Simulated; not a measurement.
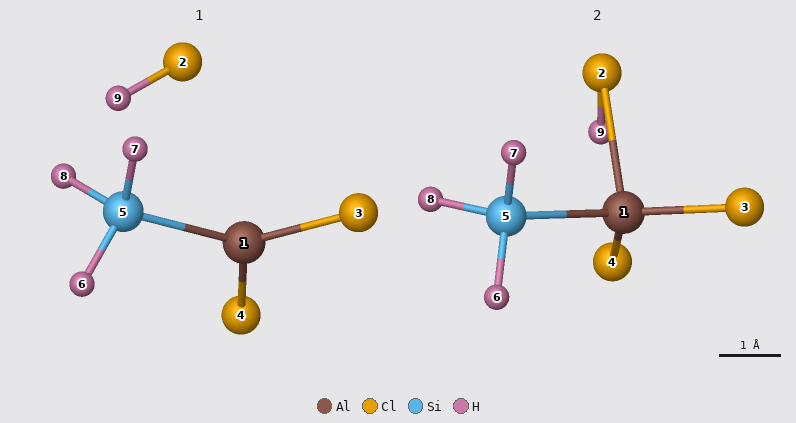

Two geometries of AlSiH$_{4}$Cl$_{3}$, drawn at one scale. One is the start of a relaxation, the other its converged end. Style: ball-and-stick. Shown from a free direction.

Level of theory: RKS PBE/def2-SVP. Settings: no spin polarisation; force threshold 0.03 eV/Å; at most 50 steps.

Which of the two is the end point?

Structure 2 is the relaxed one. The run was meant to prepare an end point of a later path (reaction) calculation, from a guessed geometry; whether the relaxed structure still is that end point isn't judged here. The atom that moves furthest after the best rigid fit is H9 (2.01 Å). Largest moves by element: H 2.01 Å, Cl 1.03 Å, Al 0.59 Å, Si 0.42 Å. Near-neighbour distances that change, for instance: Al1–Cl2 3.423 → 2.611 Å, Al1–Si5 2.351 → 2.436 Å, Al1–Cl4 2.116 → 2.194 Å, Si5–H8 1.520 → 1.508 Å. New bonds form, among them: Al1–Cl2 (3.42 → 2.61 Å). Among the angles between lasting bonds that change: Cl3–Al1–Cl4 117.6° → 113.5°, H6–Si5–H8 105.9° → 108.1°, Al1–Si5–H7 112.4° → 110.3°. Among other motions, groups turn about Al1–Si5 by about 25°. The energy falls by 6.93 kcal/mol in 29 accepted moves (35 points after the start). The largest force component goes from 0.85 to 0.03 eV/Å. The line search rejected the trial steps at points 7, 10, 13, 17, 24, 29 of the run, counted from 0. The forces were under the threshold at step 9 (counted from 0), but the run went on from there.

Time and hardware: the PBE/def2-SVP relaxation behind this (9 atoms in its input) took 36 s of wall time on 4 threads of Arm Neoverse V2, with a peak memory of 0.17 GiB. The command was `dft run input.yaml --threads 4 --pin off --max-ram 5120MiB --backend cpu --events-out ev --progress --plain --runs-dir out`. The host was shared, so the time is rough. The program was a development build.
